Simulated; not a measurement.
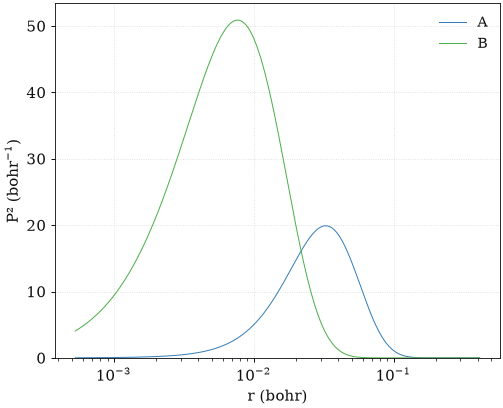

The Am⁸⁸⁺ ion in the configuration [He] 2s2 2p3 (2p1/2: 2, 2p3/2: 1). Method: Dirac Kohn-Sham, PBEsol, spin-unpolarised, spherical densities, finite nucleus; computed with the in-house radial solver.

The plot shows the radial probability densities P² (large components) of 2p1/2 and 1s.

Q: Which curve belongs to which orbital?

Answer: A is 2p1/2; B is 1s. 1s: outer maximum at 0.00766 bohr, ⟨r⟩ = 0.0130 bohr, 0 nodes, eigenvalue −136.0 keV; 2p1/2: outer maximum at 0.0320 bohr, ⟨r⟩ = 0.0421 bohr, 0 nodes, eigenvalue −33.06 keV.

Run time: the run behind this took 0.08 s of wall time on one thread (processor not recorded).
